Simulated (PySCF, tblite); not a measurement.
# CH₁₀GeO₂Si₂, a small molecule taken as a stand-in for a surface group (Si site with back bonds C[SiH3], [GeH3], O): NMR shifts, core binding energies and electronic excitations

Wanted: the NMR shifts, core binding energies and electronic excitations for `O[Si](O)([GeH3])C[SiH3]`.

Computed with tblite 0.8.0 and PySCF 2.14.0; each step states its level. No surroundings beyond the atoms listed, unless a continuum is named. Atoms count from 0, parts from 1.

### Step 1. Starting point

16 atoms, charge 0, multiplicity 1; geometry: distance geometry start.

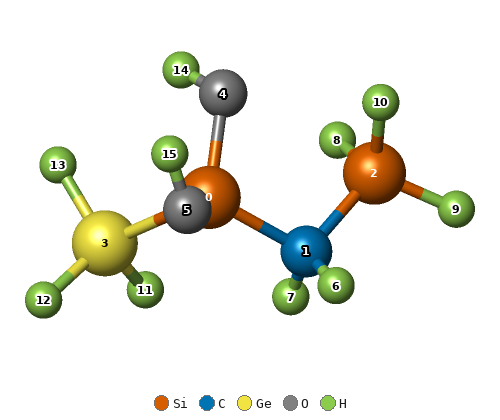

The starting geometry (silicon orange, carbon blue, germanium yellow, oxygen grey, hydrogen green), atoms numbered.

### Step 2. Relaxing the cluster with GFN2-xTB

Job settings and geometry (Å):

```
{"job": {"kind": "relax", "xc": "GFN2-xTB", "basis": "xTB"}, "charge": 0, "multiplicity": 1}
Si    -0.333086     0.732904     0.258611
C      0.826104    -0.544995     0.980578
Si     2.131722    -0.872781    -0.273051
Ge    -2.331734    -0.348002    -0.175367
O      0.328572     1.228551    -1.245668
O     -0.503903     2.111981     1.234760
H      1.227116    -0.258671     1.951436
H      0.263337    -1.522408     1.098724
H      1.559284    -1.475991    -1.465311
H      3.177641    -1.722792     0.305790
H      2.687530     0.437471    -0.697048
H     -2.087715    -1.860355    -0.057967
H     -3.430320     0.119199     0.812190
H     -2.748464     0.013144    -1.639696
H     -0.283003     1.087175    -2.001638
H     -0.465656     2.893500     0.610906
```

Level: GFN2-xTB geometry optimisation, gas phase.

Started as:

```console
OMP_NUM_THREADS=1 python cluster_run.py task.json out
```

This one command runs all jobs of the session in turn.

Output:

```text
step      E/eV     max force
  0    -566.46766    2.438
  1    -566.70505    1.191
  2    -566.79599    0.696
  3    -566.84983    0.861
  4    -566.90207    0.577
  5    -566.92413    0.376
  6    -566.94376    0.516
  7    -566.96588    0.616
  8    -566.99405    0.515
  9    -567.02029    0.467
 10    -567.03663    0.363
 11    -567.04791    0.364
 12    -567.05932    0.422
 13    -567.07356    0.392
 14    -567.08788    0.356
 15    -567.09959    0.279
 16    -567.10895    0.260
 17    -567.11793    0.328
 18    -567.12747    0.450
 19    -567.13859    0.468
 20    -567.14549    0.501
 21    -567.15474    0.187
 22    -567.15798    0.126
 23    -567.16099    0.150
 24    -567.16408    0.150
 25    -567.16623    0.113
 26    -567.16751    0.082
 27    -567.16854    0.096
 28    -567.16993    0.138
 29    -567.17192    0.142
 30    -567.17421    0.105
 31    -567.17584    0.115
 32    -567.17705    0.125
 33    -567.17840    0.113
 34    -567.18001    0.101
 35    -567.18142    0.087
 36    -567.18228    0.057
 37    -567.18290    0.065
 38    -567.18359    0.074
 39    -567.18441    0.150
 40    -567.18532    0.104
 41    -567.18637    0.063
 42    -567.18734    0.071
 43    -567.18831    0.097
 44    -567.18947    0.100
 45    -567.19024    0.075
 46    -567.19072    0.077
 47    -567.19116    0.074
 48    -567.19158    0.066
 49    -567.19217    0.045
 50    -567.19240    0.047
 51    -567.19300    0.059
 52    -567.19368    0.074
 53    -567.19447    0.067
 54    -567.19494    0.044
 55    -567.19521    0.039
 56    -567.19549    0.066
 57    -567.19578    0.108
 58    -567.19644    0.090
 59    -567.19749    0.081
 60    -567.19797    0.056
 61    -567.19814    0.046
 62    -567.19834    0.057
 63    -567.19870    0.077
 64    -567.19907    0.058
 65    -567.19984    0.048
 66    -567.20073    0.061
 67    -567.20121    0.061
 68    -567.20158    0.046
 69    -567.20185    0.062
 70    -567.20196    0.071
 71    -567.20217    0.039
 72    -567.20228    0.030
 73    -567.20243    0.020
 74    -567.20252    0.032
 75    -567.20264    0.050
 76    -567.20273    0.048
 77    -567.20279    0.031
 78    -567.20283    0.015
 79    -567.20288    0.014
 80    -567.20291    0.017
 81    -567.20294    0.014
 82    -567.20295    0.009
 83    -567.20297    0.011
 84    -567.20300    0.016
 85    -567.20303    0.021
 86    -567.20308    0.020
 87    -567.20311    0.016
 88    -567.20314    0.015
 89    -567.20317    0.012
 90    -567.20319    0.012
 91    -567.20321    0.014
 92    -567.20324    0.020
 93    -567.20329    0.026
 94    -567.20335    0.028
 95    -567.20344    0.023
 96    -567.20351    0.015
 97    -567.20355    0.014
 98    -567.20359    0.017
 99    -567.20366    0.018
100    -567.20377    0.024
101    -567.20389    0.022
102    -567.20399    0.023
103    -567.20406    0.033
104    -567.20414    0.037
105    -567.20425    0.036
106    -567.20439    0.029
107    -567.20451    0.027
108    -567.20459    0.032
109    -567.20466    0.026
110    -567.20477    0.029
111    -567.20512    0.060
112    -567.20557    0.058
113    -567.20604    0.078
114    -567.20636    0.069
115    -567.20678    0.098
116    -567.20734    0.073
117    -567.20799    0.050
118    -567.20870    0.091
119    -567.20970    0.081
120    -567.21095    0.144
121    -567.21303    0.109
122    -567.21446    0.169
123    -567.21654    0.104
124    -567.21791    0.086
125    -567.22012    0.081
126    -567.22219    0.096
127    -567.22519    0.131
128    -567.22753    0.167
129    -567.23033    0.199
130    -567.23321    0.102
131    -567.23576    0.111
132    -567.23704    0.199
133    -567.23776    0.136
134    -567.23846    0.055
135    -567.23889    0.054
136    -567.23932    0.034
137    -567.23963    0.028
138    -567.23984    0.033
139    -567.24003    0.034
140    -567.24017    0.027
141    -567.24026    0.022
142    -567.24034    0.025
143    -567.24043    0.027
144    -567.24051    0.024
145    -567.24058    0.018
146    -567.24064    0.019
147    -567.24071    0.018
148    -567.24080    0.020
149    -567.24089    0.025
150    -567.24096    0.021
151    -567.24101    0.019
152    -567.24106    0.021
153    -567.24111    0.016
154    -567.24115    0.019
155    -567.24120    0.018
156    -567.24126    0.022
157    -567.24131    0.022
158    -567.24136    0.015
159    -567.24141    0.016
160    -567.24146    0.016
161    -567.24151    0.018
162    -567.24156    0.016
163    -567.24160    0.015
164    -567.24165    0.019
165    -567.24172    0.023
166    -567.24179    0.021
167    -567.24185    0.020
168    -567.24191    0.014
169    -567.24195    0.016
170    -567.24200    0.018
171    -567.24206    0.017
172    -567.24212    0.021
173    -567.24219    0.021
174    -567.24225    0.017
175    -567.24230    0.018
176    -567.24235    0.019
177    -567.24243    0.024
178    -567.24252    0.026
179    -567.24262    0.028
180    -567.24270    0.032
181    -567.24279    0.030
182    -567.24290    0.033
183    -567.24300    0.035
184    -567.24309    0.024
185    -567.24318    0.034
186    -567.24328    0.044
187    -567.24340    0.038
188    -567.24355    0.033
189    -567.24365    0.027
190    -567.24376    0.033
191    -567.24390    0.031
192    -567.24409    0.040
193    -567.24426    0.037
194    -567.24437    0.024
195    -567.24440    0.029
196    -567.24447    0.017
197    -567.24451    0.013
198    -567.24457    0.014
199    -567.24461    0.016
200    -567.24465    0.012
201    -567.24465    0.012
202    -567.24544    0.019
203    -567.24558    0.022
204    -567.24567    0.007
```

The steps of the relaxation:

```
step  energy from step 0 (eV)  largest force (eV/Å)
   0                   0.0000                2.4378
   8                  -0.5264                0.5152
  16                  -0.6413                0.2607
  24                  -0.6964                0.1504
  32                  -0.7094                0.1243
  40                  -0.7177                0.1037
  48                  -0.7239                0.0658
  56                  -0.7278                0.0657
  64                  -0.7314                0.0579
  72                  -0.7346                0.0298
  80                  -0.7352                0.0173
  88                  -0.7355                0.0151
  96                  -0.7359                0.0151
 104                  -0.7365                0.0370
 112                  -0.7379                0.0583
 120                  -0.7433                0.1432
 128                  -0.7599                0.1668
 136                  -0.7717                0.0342
 144                  -0.7728                0.0239
 152                  -0.7734                0.0212
 160                  -0.7738                0.0160
 168                  -0.7742                0.0139
 176                  -0.7747                0.0192
 184                  -0.7754                0.0243
 192                  -0.7764                0.0398
 200                  -0.7770                0.0127
 204                  -0.7780                0.0071
```

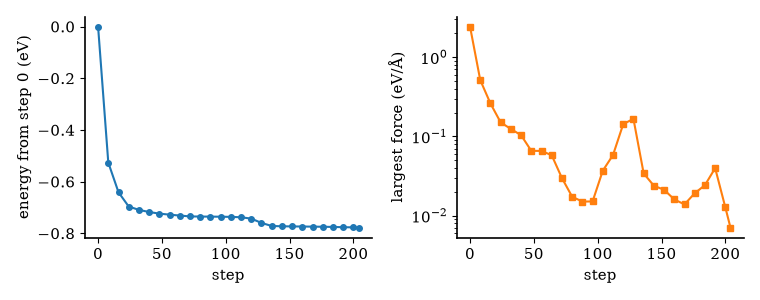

Energy and force, step by step.

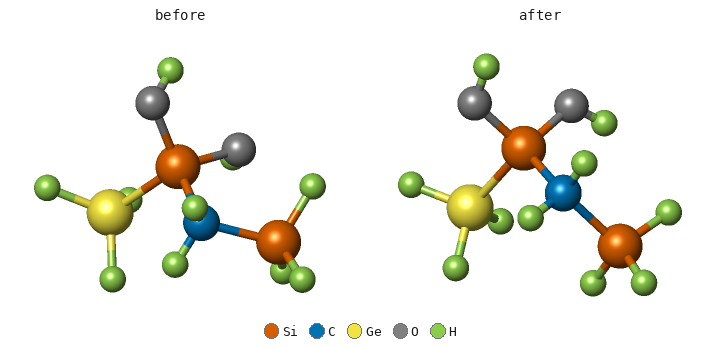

The geometry before (left) and after (right).

Distances of close pairs at the start and the end, largest changes first:

```
   bond  before (Å)  after (Å)  change (Å)
 Si0–O4       1.716      1.634      -0.082
 Si0–O5       1.698      1.622      -0.076
Ge3–H13       1.565      1.506      -0.059
 C1–Si2       1.839      1.894      +0.055
Ge3–H12       1.549      1.497      -0.052
 O5–H15       1.001      0.954      -0.047
  C1–H7       1.134      1.089      -0.045
Ge3–H11       1.536      1.500      -0.036
```

### Step 3. Geometry optimisation at PBE0-D3(BJ)/def2-SVP

Job settings and geometry (Å):

```
{"job": {"xc": "PBE0", "basis": "def2-SVP", "d3": "d3bj", "grid": 2, "kind": "geom", "shake": 0.01}, "charge": 0, "multiplicity": 1}
Si    -0.394054     0.875654     0.303330
C      1.075621    -0.111621     0.907222
Si     1.829258    -1.208756    -0.437342
Ge    -2.130937    -0.462944    -0.379555
O      0.069694     1.939953    -0.869565
O     -1.085069     1.833718     1.448240
H      1.850332     0.564919     1.306348
H      0.779561    -0.729272     1.736378
H      0.810075    -2.039268    -1.021469
H      2.898589    -2.045044     0.164560
H      2.435537    -0.362497    -1.465404
H     -2.111551    -1.864441     0.167925
H     -3.572698     0.001845    -0.027830
H     -2.267492    -0.683270    -1.855731
H      0.477901     1.607074    -1.652538
H     -0.676219     2.672634     1.697575
```

Output:

```text
step   0  E = -2849.34787422  max force = 0.028226
step   1  E = -2849.35711282  max force = 0.005903
step   2  E = -2849.35746780  max force = 0.001641
step   3  E = -2849.35752510  max force = 0.000538
step   4  E = -2849.35759630  max force = 0.001234
step   5  E = -2849.35766282  max force = 0.002048
step   6  E = -2849.35778539  max force = 0.002720
step   7  E = -2849.35794813  max force = 0.002531
step   8  E = -2849.35810525  max force = 0.001318
step   9  E = -2849.35817981  max force = 0.001025
step  10  E = -2849.35820285  max force = 0.000483
step  11  E = -2849.35821234  max force = 0.000414
optimisation converged
```

Wall time 4 min (1 thread of Arm Neoverse V1, shared host); peak memory 0.82 GiB.

Relaxation path:

```
step  energy from step 0 (eV)  largest force component (eV/Å)
   0                   0.0000                          1.4514
   1                  -0.2514                          0.3035
   2                  -0.2611                          0.0844
   3                  -0.2626                          0.0277
   4                  -0.2646                          0.0635
   5                  -0.2664                          0.1053
   6                  -0.2697                          0.1399
   7                  -0.2741                          0.1301
   8                  -0.2784                          0.0678
   9                  -0.2804                          0.0527
  10                  -0.2811                          0.0248
  11                  -0.2813                          0.0213
```

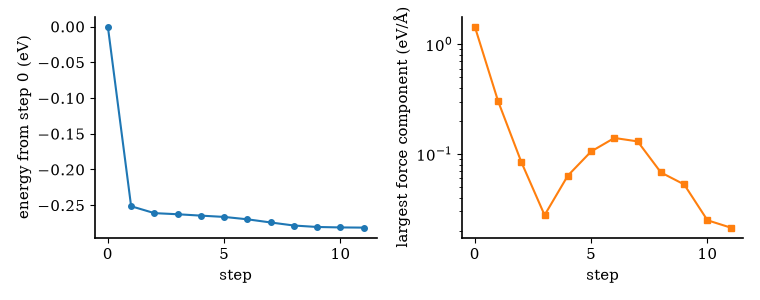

Energy and largest force along the relaxation.

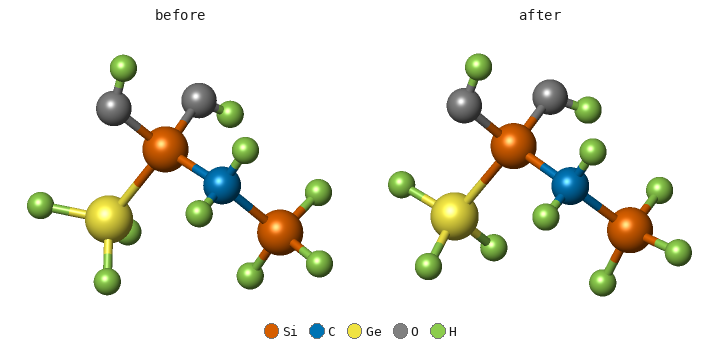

The geometry before (left) and after (right).

Distances of close pairs at the start and the end, largest changes first:

```
   bond  before (Å)  after (Å)  change (Å)
Si0–Ge3       2.297      2.378      +0.081
 Si2–H8       1.439      1.494      +0.056
Ge3–H13       1.499      1.544      +0.045
Si2–H10       1.463      1.501      +0.038
Ge3–H11       1.505      1.542      +0.037
  C1–H7       1.075      1.104      +0.028
 Si0–O4       1.650      1.669      +0.019
 O4–H14       0.944      0.962      +0.018
```

The next job starts from the end point, and lists it.

```
                         at the end point                value
  point group (found at 0.08 Å tolerance)                   C1
rotational constants (GHz, main isotopes)  1.628, 0.963, 0.728
                        dipole moment (D)                 2.36
```

### Step 4. Nuclear shieldings: PBE0/pcSseg-1

Job settings and geometry (Å):

```
{"job": {"kind": "nmr", "xc": "PBE0", "basis": "pcSseg-1"}, "charge": 0, "multiplicity": 1}
Si    -0.461949     0.896838     0.375118
C      0.978993    -0.172047     0.927089
Si     1.777641    -1.208490    -0.421792
Ge    -2.285017    -0.435018    -0.372028
O      0.071179     1.956945    -0.798873
O     -1.069341     1.832781     1.603548
H      1.751360     0.485404     1.366267
H      0.633330    -0.843778     1.732028
H      0.833417    -2.258029    -0.911944
H      3.032243    -1.867365     0.051146
H      2.128112    -0.333157    -1.589565
H     -2.634546    -1.538628     0.646890
H     -3.542180     0.419445    -0.613053
H     -1.929606    -1.136913    -1.699988
H      0.687509     1.613759    -1.452964
H     -0.566636     2.626144     1.816060
```

With the program's defaults for keys left out, this is: GIAO PBE0/pcSseg-1 NMR shielding, non-relativistic, gas phase.

Output:

```text
coarse grid: 60504 points
cycle   1  E = -2849.4676232106  dE = -3.209e-01  |g| = 1.282e+00  |ddm| = 3.675e+00
cycle   2  E = -2849.2159821727  dE =  2.516e-01  |g| = 1.693e+00  |ddm| = 2.385e+00
cycle   3  E = -2849.6710248951  dE = -4.550e-01  |g| = 2.084e-01  |ddm| = 1.793e+00
cycle   4  E = -2849.6779915446  dE = -6.967e-03  |g| = 6.955e-02  |ddm| = 2.044e-01
cycle   5  E = -2849.6787202867  dE = -7.287e-04  |g| = 1.328e-02  |ddm| = 6.282e-02
cycle   6  E = -2849.6787640516  dE = -4.376e-05  |g| = 3.532e-03  |ddm| = 1.667e-02
cycle   7  E = -2849.6787660083  dE = -1.957e-06  |g| = 1.237e-03  |ddm| = 3.444e-03
final grid: 124240 points
cycle   8  E = -2849.6788174228  dE =  2.340e-07  |g| = 1.921e-03  |ddm| = 3.499e-03
cycle   9  E = -2849.6788165143  dE =  9.086e-07  |g| = 3.036e-03  |ddm| = 3.641e-03
cycle  10  E = -2849.6788180324  dE = -1.518e-06  |g| = 1.421e-04  |ddm| = 2.207e-03
cycle  11  E = -2849.6788180353  dE = -2.898e-09  |g| = 2.069e-05  |ddm| = 1.202e-04
cycle  12  E = -2849.6788180354  dE = -6.094e-11  |g| = 3.427e-06  |ddm| = 2.264e-05
converged SCF energy = -2849.6788180354

GIAO shielding tensors (ppm)
atom      isotropic    diamagn.    paramagn.     s11        s22        s33       span
  0 Si     338.528     878.125    -539.596    305.038    342.818    367.729     62.691
  1 C      182.575     263.581     -81.006    169.436    177.804    200.485     31.050
  2 Si     421.445     880.787    -459.342    396.955    403.316    464.064     67.109
  3 Ge    1697.062    2761.136   -1064.074   1681.662   1697.690   1711.833     30.171
  4 O      271.511     391.860    -120.348    239.406    278.411    296.718     57.312
  5 O      271.671     385.936    -114.265    236.094    281.503    297.416     61.322
  6 H       31.271      32.135      -0.865     26.250     29.038     38.524     12.273
  7 H       31.136      32.961      -1.825     27.085     28.944     37.379     10.294
  8 H       27.294      30.043      -2.749     23.271     27.227     31.383      8.112
  9 H       27.192      28.483      -1.292     23.595     24.648     33.331      9.736
 10 H       27.674      30.368      -2.694     24.040     26.911     32.071      8.031
 11 H       27.908      30.164      -2.256     21.850     23.148     38.725     16.875
 12 H       27.853      29.081      -1.227     21.645     22.518     39.397     17.752
 13 H       27.944      30.721      -2.777     21.609     23.947     38.276     16.667
 14 H       29.763      33.600      -3.836     21.116     26.375     41.798     20.682
 15 H       29.615      29.564       0.051     21.770     24.213     42.861     21.091
```

Wall time 44 s (1 thread of Arm Neoverse V1, shared host); peak memory 0.99 GiB.

Shifts follow as δ = σ(reference) − σ, with reference shieldings (ppm) from runs at the same level and on the same kind of geometry: 1H TMS 31.27, 13C TMS 184.4, 29Si TMS 352.0, 17O H2O 334.6, 73Ge GeMe4 1330. The references are single molecules in the gas phase, so shifts against H2O, NH3, PH3, H3PO4 or CFCl3 are not on the usual liquid scales and can be off by tens of ppm.

```
atoms                           environment  σ (ppm)  δ (ppm)
   C1            carbon bonded to 2 Si, 2 H    182.6      1.8
   H9     hydrogen on a silicon bonded to C    27.19     4.08
   H8     hydrogen on a silicon bonded to C    27.29     3.97
  H10     hydrogen on a silicon bonded to C    27.67     3.59
  H12  hydrogen on a germanium bonded to Si    27.85     3.41
  H11  hydrogen on a germanium bonded to Si    27.91     3.36
  H13  hydrogen on a germanium bonded to Si    27.94     3.32
  H15    hydrogen on an oxygen bonded to Si    29.61     1.65
  H14    hydrogen on an oxygen bonded to Si    29.76     1.50
   H7   hydrogen on a carbon bonded to 2 Si    31.14     0.13
   H6   hydrogen on a carbon bonded to 2 Si    31.27     0.00
  Si0          silicon bonded to C, Ge, 2 O    338.5     13.5
  Si2              silicon bonded to C, 3 H    421.4    -69.5
  Ge3           germanium bonded to Si, 3 H     1697     -367
   O4                oxygen bonded to Si, H    271.5     63.0
   O5                oxygen bonded to Si, H    271.7     62.9
```

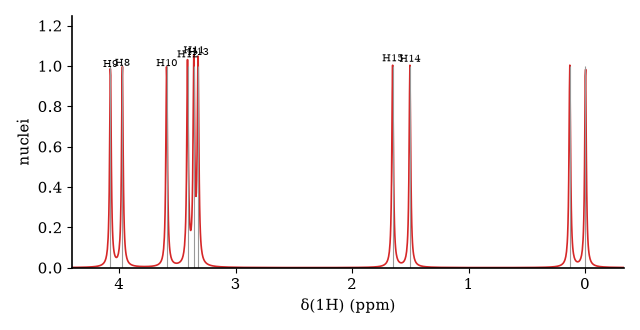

1H lines at the computed shifts, without couplings. Lines are broadened to a width of 0.02 ppm (Lorentzian).

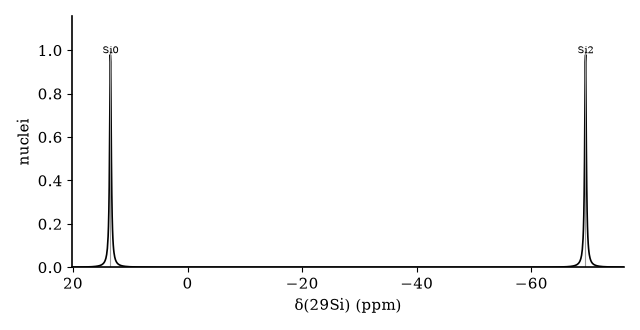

29Si lines at the computed shifts, without couplings. Lines are broadened to a width of 0.33 ppm (Lorentzian).

Charges from the same density, by scheme (e):

```
atoms  Mulliken    IAO  Hirshfeld  ESP fit
  Si0      1.17   1.23       0.40     0.88
   C1     -0.89  -0.87      -0.26    -0.70
  Si2      0.46   0.59       0.31     0.45
  Ge3     -0.28   0.10       0.18     0.01
   O4     -0.57  -0.79      -0.32    -0.72
   O5     -0.56  -0.78      -0.31    -0.73
```

IAO charges:

Si0 1.23; C1 -0.87; Si2 0.59; Ge3 0.10; O4 -0.79; O5 -0.78; H6 0.16; H7 0.17; H8 -0.11; H9 -0.11; H10 -0.13; H11 -0.07; H12 -0.06; H13 -0.07; H14 0.36; H15 0.36

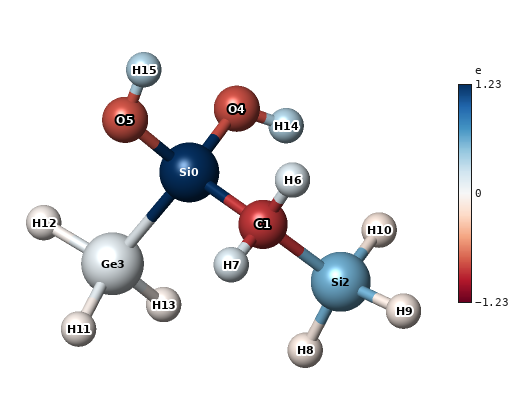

IAO charges, as colours on the atoms.

Mayer bond orders: Si0–C1 0.86, C1–Si2 0.93, Si0–Ge3 0.83, Si0–O4 0.99, Si0–O5 1.07.

The fields below are evaluated on a grid from the run's orbitals.

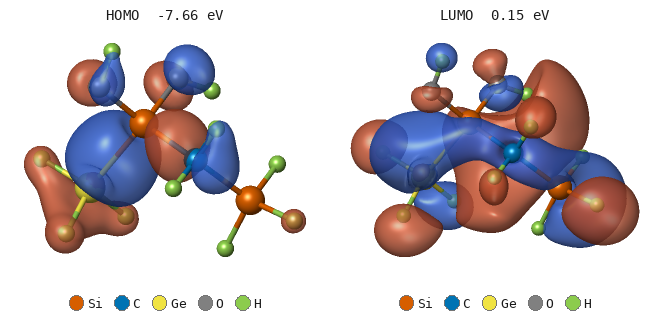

PBE0/pcSseg-1 orbitals near the gap, drawn at the value that encloses 70 % of each; the two colours are the two signs.

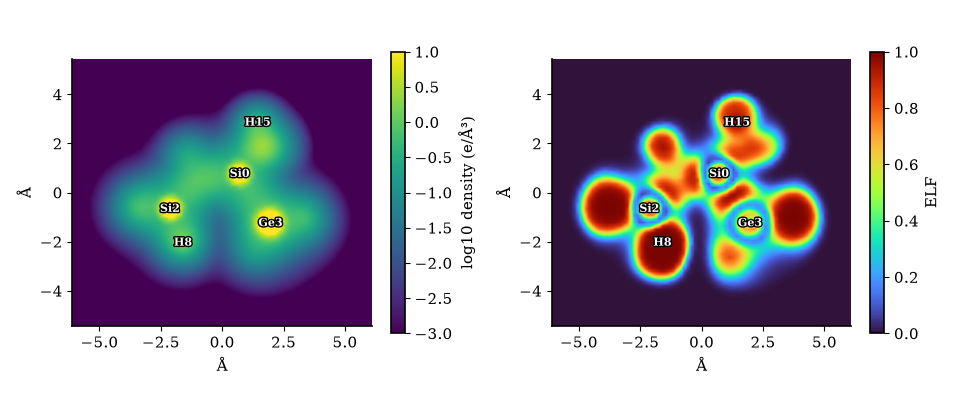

Density (left) and ELF (right) in a plane through or near 5 of the atoms.

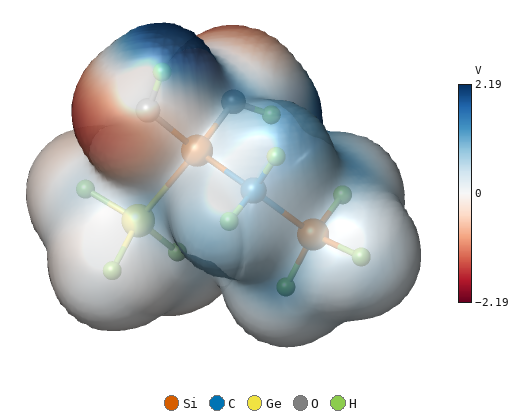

The potential that a unit positive charge feels on the 0.002 e/bohr³ surface, from -1.35 V near O5 to 2.19 V near H15.

[end of part 1 of 2]
